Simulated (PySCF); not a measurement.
# C3H11NSeSi2, SMILES `CN1C[SiH]([Se][SiH3])C1`: electronic structure

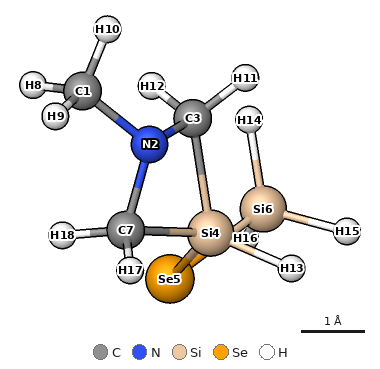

The molecule, with its atoms numbered as below. No frequency check shows the geometry to be a minimum.

Coordinates in Å:

```
C1      -3.7654   -0.4513    0.8153
N2      -2.7687   -0.3005   -0.2111
C3      -1.6218   -1.2015   -0.1122
Si4     -0.5180    0.1714   -0.8545
Se5      1.3790    0.7616    0.2841
Si6      2.6094   -1.1481    0.0234
C7      -2.1285    1.0123   -0.2775
H8      -3.3618   -0.2840    1.8284
H9      -4.5683    0.2641    0.6381
H10     -4.1769   -1.4595    0.7660
H11     -1.7935   -2.1273   -0.6613
H12     -1.3681   -1.4582    0.9268
H13     -0.2476    0.0994   -2.2889
H14      1.9064   -2.2460    0.6793
H15      2.7417   -1.4030   -1.4072
H16      3.8800   -0.8415    0.6621
H17     -2.6625    1.6839   -0.9484
H18     -2.0407    1.4999    0.7034
```

Part 1: Bonding charge

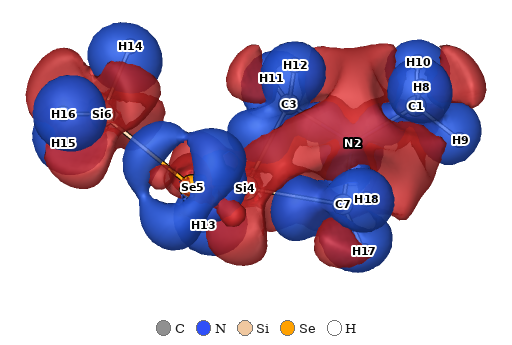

Deformation density (molecule less spherical, spin-averaged free atoms at the same positions), surfaces at ±0.04 e/Å³; blue: gain, red: loss.

Computed with PySCF, PBE0/def2-SVP, geometry: GFN2-xTB.

Q: Describe the bonding that the map shows.

A: The five largest and four smallest: C1–H9: +0.70 e/Å³ at the bond critical point (bond length 1.09 Å, Mayer order 1.0). C1–H10: +0.70 e/Å³ at the bond critical point (bond length 1.09 Å, Mayer order 1.0). C7–H17: +0.69 e/Å³ at the bond critical point (bond length 1.09 Å, Mayer order 1.0). C3–H11: +0.69 e/Å³ at the bond critical point (bond length 1.09 Å, Mayer order 1.0). C1–H8: +0.66 e/Å³ at the bond critical point (bond length 1.10 Å, Mayer order 1.0). Si4–C7: +0.15 e/Å³ at the bond critical point (bond length 1.91 Å, Mayer order 1.0). C3–Si4: +0.15 e/Å³ at the bond critical point (bond length 1.91 Å, Mayer order 0.9). Si4–Se5: +0.07 e/Å³ at the bond critical point (bond length 2.29 Å, Mayer order 1.0). Se5–Si6: +0.07 e/Å³ at the bond critical point (bond length 2.29 Å, Mayer order 1.0). In all, 4.1 electrons gather in the regions of gain relative to the promolecule. A small or negative value marks a very polar bond, one between electron-rich atoms, whose free-atom densities already overlap strongly, a long bond to a heavier atom, or a closed-shell contact such as a hydrogen bond.

Part 2: Local ionisation energy

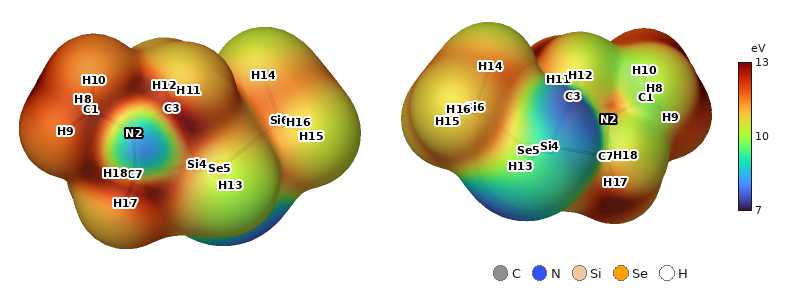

Average local ionisation energy on the surface of electron density 0.001 a.u. (back view left, front view right).

Q: Where are the most loosely bound electrons on this surface?

A: The lowest value is 7.8 eV, 2.4 Å from Se5. Further minima include 7.8 eV, 2.4 Å from Se5; 8.2 eV, 1.9 Å from N2; 9.7 eV, 1.5 Å from H8. For comparison, the highest occupied orbital lies at −6.1 eV.

Part 3: In an electric field

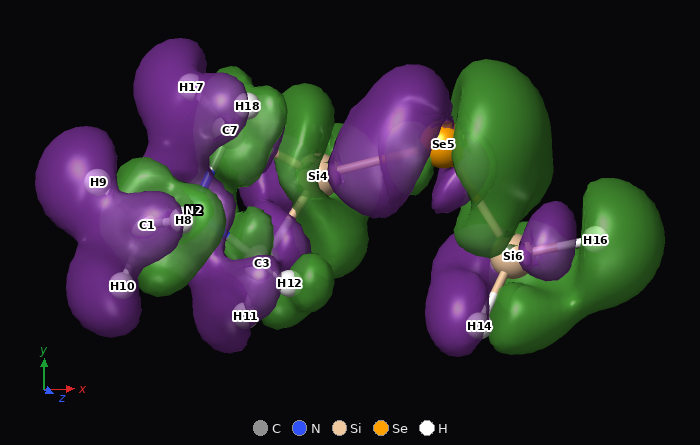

Change of the electron density in a uniform field of 0.10 V/Å, surfaces at ±0.0006 e/Å³ (purple: gain, green: loss).

PySCF calculation, PBE0/def2-SVP, gas phase; geometry: GFN2-xTB. A basis without diffuse functions makes polarisabilities too small.

The field was applied in both directions; the picture shows the one opposite to the script's first.

Q: Along which Cartesian direction does the field point?

A: Along +x: electrons gather on the −x side, against the field.

Q: What dipole is induced, and what polarisability does it imply?

A: The induced dipole is 0.73 D (along the field); α along this axis, from the fields in both directions, is 143 bohr³ (21.2 Å³).

Part 4: Removing or adding an electron

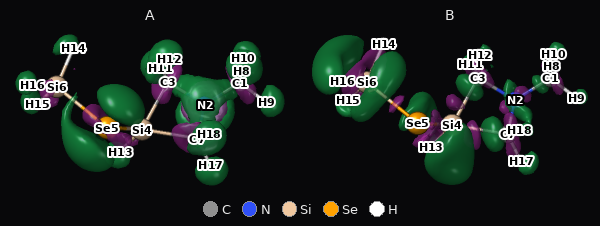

The two Fukui functions at ±0.015 e/Å³ (green positive, purple negative).

Level of theory: PBE/def2-SVP (PySCF), at a geometry from GFN2-xTB.

Q: Which panel is f⁻ (electron removed) and which f⁺ (electron added)?

A: A is f⁻, B is f⁺. f⁻ (Hirshfeld-condensed) is largest on Se5 (0.21) and N2 (0.16); the vertical ionisation energy is 7.54 eV (the stability of the cation's solution wasn't checked). f⁺ (Hirshfeld-condensed) is largest on Si6 (0.22), Si4 (0.17) and Se5 (0.15); the vertical electron affinity is −1.28 eV (the stability of the anion's solution wasn't checked; negative, but this basis has no diffuse functions, so it doesn't show that the anion is unbound).

Q: What chemical potential and hardness follow from the two energies?

A: μ = −(I + A)/2 = −3.13 eV and η = I − A = 8.81 eV.

The PySCF runs shown took 52 s, 2.1 min and 8.8 min on 1 thread of AMD EPYC (Zen 3), on a shared host.
